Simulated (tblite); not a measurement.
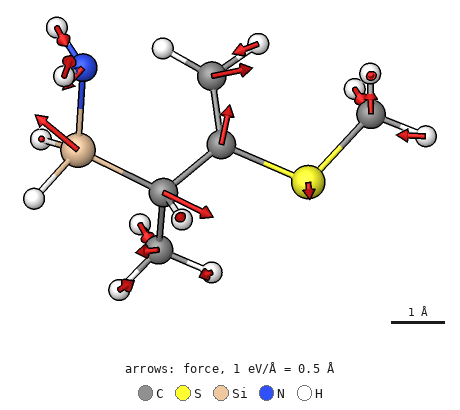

Starting geometry of C$_{5}$H$_{13}$NSSi with the computed forces as red arrows. The picture is a ball-and-stick view, seen at a tilt.

These are results of GFN2-xTB geometry optimisation, gas phase in tblite 0.8.0, not measurements. 

> Is this structure relaxed? If not, where do the atoms go?

It isn't relaxed: the largest force vector, on a C atom, is 2.29 eV/Å. The final displacements have little in common with the starting forces (cosine between the two patterns 0.15). Over 220 geometry steps the energy falls by 0.781 eV. The largest move after the best rigid fit is that of an H atom, 2.62 Å. By element the largest moves are H 2.62 Å, C 1.60 Å, S 1.36 Å, N 0.92 Å, Si 0.30 Å. Some distances before and after: C–Si 1.838 → 1.915 Å, N–Si 1.783 → 1.717 Å, C–H 1.130 → 1.087 Å, C–H 1.117 → 1.075 Å. Among the angles between lasting bonds that change: Si–N–H 107.1° → 119.4°, C–Si–N 115.4° → 106.4°, Si–N–H 111.9° → 119.8°. Among other motions, groups turn about C–C by about 75°, N–Si by about 70°.

Cost: the GFN2-xTB geometry optimisation behind this (21 atoms in its input) took 5.5 s on one thread of Intel Xeon at 2.7 GHz, with a peak memory of 0.18 GiB. The host was shared, so the time is rough.
